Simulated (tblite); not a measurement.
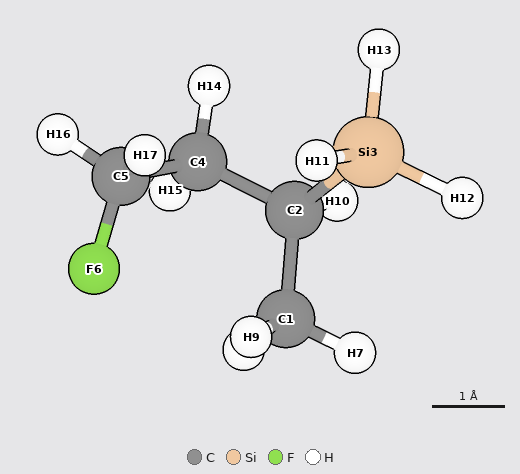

The input geometry (ball-and-stick view, seen at a tilt; atoms are numbered from 1 in the order of the input).

Run report: C$_{4}$H$_{11}$FSi, geometry relaxation

System: C$_{4}$H$_{11}$FSi.
Method: GFN2-xTB geometry optimisation, gas phase (tblite 0.8.0).

**Input file**
```
{"job": {"xc": "GFN2-xTB", "basis": "xTB", "kind": "relax"}, "charge": 0, "multiplicity": 1}
C      0.083200    -1.673600     0.152600
C      0.387700    -0.354400    -0.586400
Si     1.926600     0.532300     0.139500
C     -0.860200     0.547300    -0.747900
C     -1.572000     0.940900     0.555700
F     -2.132800    -0.154000     1.122400
H      0.915200    -2.368700     0.078900
H     -0.793100    -2.155800    -0.285300
H     -0.119600    -1.514300     1.219900
H      0.693900    -0.637200    -1.590600
H      1.626500     0.976500     1.521800
H      3.086700    -0.376600     0.129700
H      2.203800     1.733800    -0.683000
H     -0.582800     1.449600    -1.290800
H     -1.584900     0.008500    -1.363400
H     -2.385000     1.643800     0.340200
H     -0.900100     1.414000     1.276900
```

The first line tells a small driver script what to run in tblite; the rest is the geometry in Å.

Hardware: 1 CPU thread, shared host.

Launch command:
```bash
OMP_NUM_THREADS=1 python <driver script> task.json out
```

**What the program printed**
```
step      E/eV     max force
  0    -561.34795    0.946
  1    -561.37246    0.244
  2    -561.38176    0.231
  3    -561.38839    0.207
  4    -561.39324    0.192
  5    -561.39739    0.150
  6    -561.40054    0.154
  7    -561.40272    0.121
  8    -561.40383    0.085
  9    -561.40459    0.078
 10    -561.40539    0.094
 11    -561.40631    0.119
 12    -561.40724    0.098
 13    -561.40808    0.067
 14    -561.40886    0.070
 15    -561.40975    0.085
 16    -561.41073    0.087
 17    -561.41162    0.067
 18    -561.41230    0.063
 19    -561.41294    0.065
 20    -561.41372    0.080
 21    -561.41470    0.084
 22    -561.41571    0.072
 23    -561.41643    0.047
 24    -561.41679    0.036
 25    -561.41679    0.036
 26    -561.41691    0.036
 27    -561.41727    0.039
 28    -561.41739    0.035
 29    -561.41763    0.032
 30    -561.41780    0.038
 31    -561.41802    0.039
 32    -561.41822    0.040
 33    -561.41839    0.026
 34    -561.41851    0.026
 35    -561.41861    0.030
 36    -561.41872    0.033
 37    -561.41883    0.035
 38    -561.41894    0.031
 39    -561.41906    0.024
 40    -561.41918    0.027
 41    -561.41931    0.028
 42    -561.41944    0.039
 43    -561.41960    0.045
 44    -561.41982    0.040
 45    -561.42013    0.049
 46    -561.42045    0.055
 47    -561.42074    0.046
 48    -561.42100    0.040
 49    -561.42127    0.046
 50    -561.42157    0.045
 51    -561.42185    0.035
 52    -561.42205    0.037
 53    -561.42221    0.032
 54    -561.42237    0.037
 55    -561.42253    0.031
 56    -561.42267    0.024
 57    -561.42278    0.027
 58    -561.42290    0.028
 59    -561.42301    0.031
 60    -561.42311    0.026
 61    -561.42323    0.027
 62    -561.42336    0.030
 63    -561.42353    0.029
 64    -561.42369    0.030
 65    -561.42381    0.030
 66    -561.42390    0.025
 67    -561.42402    0.031
 68    -561.42418    0.031
 69    -561.42434    0.024
 70    -561.42446    0.024
 71    -561.42454    0.025
 72    -561.42461    0.019
 73    -561.42469    0.018
 74    -561.42476    0.018
 75    -561.42483    0.024
 76    -561.42492    0.029
 77    -561.42504    0.028
 78    -561.42516    0.021
 79    -561.42525    0.024
 80    -561.42533    0.025
 81    -561.42542    0.025
 82    -561.42554    0.026
 83    -561.42567    0.022
 84    -561.42577    0.022
 85    -561.42585    0.024
 86    -561.42594    0.023
 87    -561.42606    0.029
 88    -561.42619    0.028
 89    -561.42633    0.027
 90    -561.42645    0.023
 91    -561.42654    0.029
 92    -561.42662    0.028
 93    -561.42668    0.017
 94    -561.42673    0.014
 95    -561.42675    0.012
 96    -561.42681    0.014
 97    -561.42684    0.014
 98    -561.42688    0.014
 99    -561.42691    0.013
100    -561.42695    0.014
101    -561.42700    0.016
102    -561.42705    0.018
103    -561.42710    0.019
104    -561.42715    0.022
105    -561.42720    0.019
106    -561.42725    0.016
107    -561.42729    0.012
108    -561.42732    0.016
109    -561.42734    0.013
110    -561.42736    0.011
111    -561.42738    0.011
112    -561.42740    0.010
113    -561.42742    0.011
114    -561.42744    0.012
115    -561.42746    0.011
116    -561.42748    0.013
117    -561.42751    0.017
118    -561.42754    0.014
119    -561.42756    0.014
120    -561.42760    0.015
121    -561.42765    0.019
122    -561.42771    0.024
123    -561.42776    0.022
124    -561.42781    0.015
125    -561.42784    0.017
126    -561.42787    0.018
127    -561.42790    0.012
128    -561.42793    0.013
129    -561.42795    0.014
130    -561.42799    0.020
131    -561.42803    0.021
132    -561.42806    0.013
133    -561.42808    0.012
134    -561.42809    0.012
135    -561.42812    0.013
136    -561.42815    0.012
137    -561.42818    0.013
138    -561.42821    0.012
139    -561.42823    0.010
140    -561.42826    0.011
141    -561.42829    0.009
142    -561.42831    0.010
143    -561.42832    0.010
144    -561.42833    0.009
145    -561.42834    0.006
146    -561.42835    0.005
147    -561.42835    0.006
148    -561.42836    0.006
149    -561.42836    0.005
150    -561.42837    0.005
151    -561.42837    0.005
152    -561.42837    0.006
153    -561.42838    0.004
```

**Trajectory as extended XYZ (Å, eV, eV/Å), 12 frames, from step=0 to step=153**
```
17
Properties=species:S:1:pos:R:3:forces:R:3 step=0 energy=-561.34795
C     0.0832   -1.6736    0.1526   -0.2090   0.3030   0.1520
C     0.3877   -0.3544   -0.5864    0.0650  -0.0520   0.4630
Si    1.9266    0.5323    0.1395   -0.1680   0.2660   0.2590
C    -0.8602    0.5473   -0.7479    0.2030  -0.3430   0.1980
C    -1.5720    0.9409    0.5557    0.4290   0.3920  -0.7470
F    -2.1328   -0.1540    1.1224   -0.3010  -0.2890   0.4230
H     0.9152   -2.3687    0.0789    0.0940   0.0820  -0.0640
H    -0.7931   -2.1558   -0.2853    0.0410   0.0500   0.0560
H    -0.1196   -1.5143    1.2199    0.0600   0.0240  -0.3690
H     0.6939   -0.6372   -1.5906   -0.0950  -0.0590  -0.3750
H     1.6265    0.9765    1.5218    0.1420  -0.1120  -0.2510
H     3.0867   -0.3766    0.1297   -0.1990   0.1270  -0.0070
H     2.2038    1.7338   -0.6830   -0.0320  -0.2460   0.1340
H    -0.5828    1.4496   -1.2908    0.0310   0.1050   0.0820
H    -1.5849    0.0085   -1.3634   -0.0960  -0.0220   0.0200
H    -2.3850    1.6438    0.3402   -0.0810  -0.0280  -0.0440
H    -0.9001    1.4140    1.2769    0.1160  -0.1970   0.0710
17
Properties=species:S:1:pos:R:3:forces:R:3 step=13 energy=-561.40808
C     0.0845   -1.6600    0.1439    0.0150  -0.0030   0.0130
C     0.3942   -0.3605   -0.5947   -0.0450   0.0080  -0.0170
Si    1.8958    0.5516    0.1641   -0.0490  -0.0360  -0.0290
C    -0.8585    0.5112   -0.7520   -0.0130   0.0410   0.0110
C    -1.5495    0.9301    0.5386    0.0090   0.0390  -0.0150
F    -2.1696   -0.1255    1.1653    0.0070   0.0340  -0.0250
H     0.9261   -2.3444    0.0724    0.0340  -0.0210   0.0040
H    -0.7904   -2.1501   -0.2825    0.0080   0.0140   0.0050
H    -0.1122   -1.4769    1.1963   -0.0200  -0.0150   0.0160
H     0.6803   -0.6342   -1.6183    0.0380  -0.0030  -0.0130
H     1.6466    0.9705    1.5450   -0.0110  -0.0040  -0.0080
H     3.0369   -0.3646    0.1401   -0.0020   0.0100   0.0050
H     2.1809    1.7253   -0.6672   -0.0130   0.0110   0.0280
H    -0.5868    1.4343   -1.2688   -0.0070   0.0020  -0.0510
H    -1.5943   -0.0136   -1.3714    0.0290  -0.0150   0.0540
H    -2.3415    1.6557    0.3194   -0.0070   0.0010   0.0240
H    -0.8495    1.3631    1.2600    0.0250  -0.0620  -0.0030
17
Properties=species:S:1:pos:R:3:forces:R:3 step=27 energy=-561.41727
C     0.0904   -1.6587    0.1418    0.0030   0.0020  -0.0110
C     0.3873   -0.3616   -0.6072    0.0120   0.0180  -0.0130
Si    1.8708    0.5576    0.1721    0.0250  -0.0090  -0.0170
C    -0.8695    0.5016   -0.7688   -0.0060  -0.0030   0.0060
C    -1.5194    0.9424    0.5346   -0.0060  -0.0080   0.0140
F    -2.1933   -0.0950    1.1380   -0.0020   0.0320  -0.0050
H     0.9441   -2.3302    0.0814   -0.0010  -0.0150   0.0130
H    -0.7746   -2.1632   -0.2858   -0.0050  -0.0160  -0.0110
H    -0.1187   -1.4704    1.1913   -0.0080  -0.0060   0.0040
H     0.6878   -0.6363   -1.6270   -0.0010  -0.0090   0.0100
H     1.6189    0.9507    1.5600   -0.0100  -0.0120   0.0080
H     3.0169   -0.3535    0.1455   -0.0010   0.0370  -0.0120
H     2.1406    1.7580   -0.6239    0.0050  -0.0010   0.0060
H    -0.6185    1.4035   -1.3325   -0.0030  -0.0120   0.0120
H    -1.6192   -0.0532   -1.3415   -0.0030  -0.0010   0.0010
H    -2.2702    1.7202    0.3549    0.0130   0.0010  -0.0080
H    -0.7804    1.3002    1.2573   -0.0120   0.0020   0.0030
17
Properties=species:S:1:pos:R:3:forces:R:3 step=41 energy=-561.41931
C     0.0893   -1.6662    0.1409   -0.0040  -0.0020   0.0000
C     0.3908   -0.3673   -0.6042   -0.0080  -0.0160   0.0000
Si    1.8757    0.5570    0.1666   -0.0210   0.0030   0.0080
C    -0.8668    0.4960   -0.7610    0.0000  -0.0030  -0.0120
C    -1.5191    0.9504    0.5368    0.0080   0.0000   0.0020
F    -2.2127   -0.0723    1.1409   -0.0020  -0.0090   0.0000
H     0.9467   -2.3352    0.0965   -0.0100   0.0050   0.0180
H    -0.7660   -2.1754   -0.3027    0.0140  -0.0030  -0.0050
H    -0.1429   -1.4784    1.1861    0.0120  -0.0020  -0.0080
H     0.6849   -0.6421   -1.6257    0.0090  -0.0050   0.0020
H     1.6113    0.9244    1.5585    0.0130  -0.0040   0.0250
H     3.0450   -0.3197    0.1199    0.0030  -0.0140  -0.0070
H     2.1298    1.7705   -0.6131   -0.0120   0.0180  -0.0080
H    -0.6141    1.3927   -1.3305   -0.0120   0.0130  -0.0100
H    -1.6184   -0.0618   -1.3278   -0.0090   0.0000  -0.0120
H    -2.2575    1.7368    0.3444    0.0110   0.0090  -0.0010
H    -0.7831    1.3026    1.2643    0.0100   0.0110   0.0090
17
Properties=species:S:1:pos:R:3:forces:R:3 step=55 energy=-561.42253
C     0.0853   -1.6795    0.1444   -0.0100  -0.0020   0.0060
C     0.3877   -0.3809   -0.5985    0.0130   0.0080   0.0010
Si    1.8609    0.5595    0.1749    0.0190   0.0100   0.0100
C    -0.8668    0.4846   -0.7659    0.0020  -0.0070  -0.0030
C    -1.5003    0.9722    0.5299    0.0000  -0.0060  -0.0120
F    -2.2348   -0.0210    1.1358    0.0130  -0.0010   0.0090
H     0.9627   -2.3226    0.1593    0.0100   0.0030   0.0040
H    -0.7252   -2.2215   -0.3404   -0.0210  -0.0090  -0.0170
H    -0.2122   -1.4883    1.1712    0.0050   0.0140   0.0270
H     0.6966   -0.6577   -1.6150   -0.0130   0.0040  -0.0120
H     1.6562    0.8423    1.5978   -0.0080  -0.0080  -0.0110
H     3.0604   -0.2663    0.0340   -0.0020  -0.0020  -0.0100
H     2.0225    1.8191   -0.5580    0.0090   0.0010   0.0240
H    -0.6130    1.3669   -1.3582   -0.0130  -0.0090  -0.0020
H    -1.6296   -0.0792   -1.3116    0.0020   0.0000  -0.0110
H    -2.2064    1.7867    0.3328    0.0070   0.0000   0.0110
H    -0.7509    1.2978    1.2576   -0.0130   0.0030  -0.0140
17
Properties=species:S:1:pos:R:3:forces:R:3 step=69 energy=-561.42434
C     0.0822   -1.6748    0.1521    0.0020   0.0030  -0.0070
C     0.3870   -0.3824   -0.6039   -0.0130  -0.0080   0.0000
Si    1.8575    0.5573    0.1786   -0.0010  -0.0130  -0.0090
C    -0.8713    0.4762   -0.7783   -0.0030   0.0020   0.0210
C    -1.4896    0.9802    0.5187   -0.0150  -0.0030   0.0080
F    -2.2218   -0.0026    1.1442    0.0070  -0.0090   0.0080
H     0.9665   -2.3083    0.1956   -0.0110   0.0100  -0.0030
H    -0.7125   -2.2325   -0.3437    0.0070   0.0110   0.0160
H    -0.2376   -1.4700    1.1707    0.0120  -0.0050  -0.0190
H     0.6960   -0.6680   -1.6179    0.0030   0.0070   0.0020
H     1.6663    0.7653    1.6148    0.0030  -0.0130   0.0200
H     3.0644   -0.2433   -0.0293    0.0050   0.0030   0.0030
H     1.9948    1.8592   -0.4793   -0.0070   0.0040  -0.0100
H    -0.6285    1.3518   -1.3852    0.0000  -0.0240  -0.0040
H    -1.6369   -0.1004   -1.3079    0.0150   0.0190   0.0020
H    -2.1946    1.7966    0.3270    0.0090   0.0060  -0.0140
H    -0.7289    1.3077    1.2339   -0.0130   0.0100  -0.0130
17
Properties=species:S:1:pos:R:3:forces:R:3 step=83 energy=-561.42567
C     0.0843   -1.6740    0.1547    0.0000  -0.0090  -0.0040
C     0.3857   -0.3842   -0.6052    0.0160  -0.0060   0.0120
Si    1.8559    0.5473    0.1868   -0.0050   0.0180   0.0120
C    -0.8738    0.4716   -0.7812    0.0130  -0.0080  -0.0100
C    -1.4898    0.9948    0.5084    0.0020  -0.0050   0.0040
F    -2.2047    0.0184    1.1618   -0.0030  -0.0170   0.0090
H     0.9690   -2.3060    0.2005    0.0070   0.0010  -0.0070
H    -0.7097   -2.2360   -0.3354   -0.0170   0.0010   0.0030
H    -0.2320   -1.4629    1.1727   -0.0040  -0.0130  -0.0060
H     0.6963   -0.6672   -1.6196   -0.0050  -0.0070   0.0120
H     1.6838    0.6812    1.6359    0.0020   0.0070  -0.0160
H     3.0771   -0.2172   -0.0704   -0.0050  -0.0020  -0.0050
H     1.9547    1.8749   -0.4261    0.0020   0.0050   0.0110
H    -0.6339    1.3381   -1.4008    0.0080   0.0060  -0.0120
H    -1.6375   -0.1124   -1.3035   -0.0180   0.0050   0.0010
H    -2.2048    1.7986    0.3020    0.0010   0.0060  -0.0070
H    -0.7277    1.3471    1.2095    0.0060   0.0190   0.0020
17
Properties=species:S:1:pos:R:3:forces:R:3 step=97 energy=-561.42684
C     0.0826   -1.6837    0.1560    0.0000  -0.0020  -0.0030
C     0.3847   -0.3906   -0.5986   -0.0060   0.0040  -0.0040
Si    1.8494    0.5458    0.1991   -0.0020  -0.0060  -0.0060
C    -0.8720    0.4671   -0.7855   -0.0050   0.0000   0.0060
C    -1.4857    1.0119    0.4965    0.0050  -0.0010   0.0010
F    -2.1697    0.0376    1.1860    0.0060   0.0060  -0.0030
H     0.9650   -2.3197    0.1840    0.0060  -0.0050   0.0010
H    -0.7205   -2.2374   -0.3291   -0.0100   0.0040  -0.0040
H    -0.2205   -1.4821    1.1796   -0.0060   0.0050  -0.0010
H     0.6988   -0.6751   -1.6111    0.0090   0.0010  -0.0010
H     1.7021    0.6282    1.6533   -0.0060   0.0020   0.0060
H     3.0755   -0.1898   -0.1127    0.0060   0.0040   0.0060
H     1.9169    1.8978   -0.3631   -0.0030  -0.0010  -0.0030
H    -0.6261    1.3241   -1.4171   -0.0100  -0.0060   0.0070
H    -1.6410   -0.1182   -1.2995    0.0060  -0.0020   0.0010
H    -2.2217    1.7929    0.2732    0.0080  -0.0080   0.0070
H    -0.7249    1.4033    1.1790    0.0010   0.0050  -0.0090
17
Properties=species:S:1:pos:R:3:forces:R:3 step=111 energy=-561.42738
C     0.0771   -1.6882    0.1499    0.0020  -0.0040   0.0000
C     0.3870   -0.3936   -0.5991   -0.0030  -0.0060  -0.0020
Si    1.8447    0.5455    0.2077    0.0030  -0.0020  -0.0020
C    -0.8710    0.4616   -0.7873   -0.0030  -0.0010   0.0000
C    -1.4762    1.0183    0.4933    0.0010   0.0040  -0.0010
F    -2.1328    0.0471    1.2123   -0.0020  -0.0010  -0.0020
H     0.9524   -2.3345    0.1707    0.0030   0.0040   0.0010
H    -0.7352   -2.2295   -0.3348    0.0070   0.0000   0.0000
H    -0.2204   -1.4880    1.1756    0.0010  -0.0050  -0.0040
H     0.7077   -0.6752   -1.6103   -0.0040   0.0000  -0.0060
H     1.6940    0.6131    1.6623   -0.0020   0.0010   0.0050
H     3.0819   -0.1695   -0.1098   -0.0060   0.0000   0.0060
H     1.8970    1.9030   -0.3435    0.0010   0.0010   0.0000
H    -0.6317    1.3142   -1.4270    0.0000  -0.0020   0.0010
H    -1.6411   -0.1301   -1.2917   -0.0030   0.0000  -0.0010
H    -2.2284    1.7818    0.2661   -0.0030   0.0050   0.0030
H    -0.7121    1.4361    1.1557    0.0070   0.0080   0.0000
17
Properties=species:S:1:pos:R:3:forces:R:3 step=125 energy=-561.42784
C     0.0803   -1.6993    0.1388    0.0030   0.0100  -0.0050
C     0.3826   -0.3983   -0.6029    0.0100   0.0110   0.0030
Si    1.8324    0.5423    0.2176   -0.0030   0.0110   0.0130
C    -0.8766    0.4570   -0.7881    0.0000  -0.0070   0.0050
C    -1.4642    1.0344    0.4915    0.0010   0.0010   0.0090
F    -2.0965    0.0715    1.2430    0.0000   0.0090  -0.0060
H     0.9631   -2.3353    0.1626   -0.0010   0.0020   0.0010
H    -0.7223   -2.2486   -0.3526    0.0000   0.0040  -0.0050
H    -0.2250   -1.5057    1.1633   -0.0040  -0.0040  -0.0010
H     0.7067   -0.6718   -1.6154   -0.0060  -0.0010   0.0030
H     1.6716    0.6032    1.6722    0.0000  -0.0040  -0.0090
H     3.0766   -0.1629   -0.0909    0.0000  -0.0100  -0.0050
H     1.8807    1.9035   -0.3254    0.0040  -0.0010  -0.0030
H    -0.6426    1.3003   -1.4423    0.0010  -0.0070   0.0070
H    -1.6540   -0.1390   -1.2757   -0.0020  -0.0070  -0.0010
H    -2.2278    1.7869    0.2639   -0.0020  -0.0090  -0.0020
H    -0.6919    1.4738    1.1306   -0.0020   0.0020  -0.0030
17
Properties=species:S:1:pos:R:3:forces:R:3 step=139 energy=-561.42823
C     0.0853   -1.7039    0.1258   -0.0030   0.0000   0.0050
C     0.3822   -0.3947   -0.6031   -0.0010  -0.0030  -0.0020
Si    1.8282    0.5419    0.2263    0.0090  -0.0040  -0.0030
C    -0.8824    0.4530   -0.7837    0.0010   0.0010   0.0010
C    -1.4613    1.0453    0.4933    0.0010  -0.0040  -0.0030
F    -2.0627    0.0871    1.2750   -0.0020   0.0040  -0.0030
H     0.9709   -2.3362    0.1479   -0.0010   0.0050  -0.0060
H    -0.7128   -2.2520   -0.3743    0.0040  -0.0020   0.0000
H    -0.2249   -1.5218    1.1507   -0.0090   0.0000   0.0050
H     0.7078   -0.6596   -1.6172    0.0010   0.0040  -0.0060
H     1.6488    0.6114    1.6774    0.0040   0.0050   0.0070
H     3.0657   -0.1839   -0.0638   -0.0010   0.0050  -0.0010
H     1.8986    1.8976   -0.3283    0.0000  -0.0050   0.0020
H    -0.6582    1.2901   -1.4490    0.0000  -0.0010   0.0020
H    -1.6605   -0.1532   -1.2583   -0.0010   0.0060   0.0070
H    -2.2430    1.7776    0.2604    0.0000  -0.0090   0.0040
H    -0.6887    1.5135    1.1112   -0.0020   0.0000  -0.0100
17
Properties=species:S:1:pos:R:3:forces:R:3 step=153 energy=-561.42838
C     0.0847   -1.7078    0.1206    0.0010   0.0010  -0.0010
C     0.3811   -0.3950   -0.6021    0.0020   0.0000  -0.0010
Si    1.8263    0.5392    0.2327   -0.0030   0.0010   0.0010
C    -0.8854    0.4496   -0.7826    0.0020   0.0020   0.0010
C    -1.4580    1.0531    0.4915   -0.0020   0.0010   0.0030
F    -2.0430    0.1009    1.2925    0.0000  -0.0020   0.0000
H     0.9746   -2.3334    0.1503    0.0000  -0.0010   0.0020
H    -0.7031   -2.2604   -0.3909   -0.0010  -0.0020   0.0020
H    -0.2392   -1.5304    1.1423   -0.0020   0.0000  -0.0010
H     0.7094   -0.6547   -1.6169    0.0010  -0.0020   0.0000
H     1.6512    0.6030    1.6849   -0.0010  -0.0010  -0.0030
H     3.0649   -0.1813   -0.0644    0.0020  -0.0020  -0.0010
H     1.8942    1.8975   -0.3154   -0.0010   0.0010  -0.0010
H    -0.6663    1.2814   -1.4561    0.0020   0.0030  -0.0010
H    -1.6656   -0.1613   -1.2473    0.0010   0.0020   0.0010
H    -2.2489    1.7743    0.2562   -0.0030  -0.0010   0.0000
H    -0.6838    1.5373    1.0947    0.0010   0.0010  -0.0030
```

**Key numbers**

| quantity | value |
| --- | --- |
| outcome | converged |
| total energy | −561.4284 eV |
| wall time | 0.79 s |
| peak memory | 0.18 GiB |

Hardware: one thread of Arm Neoverse V1. The machine was shared with other jobs.
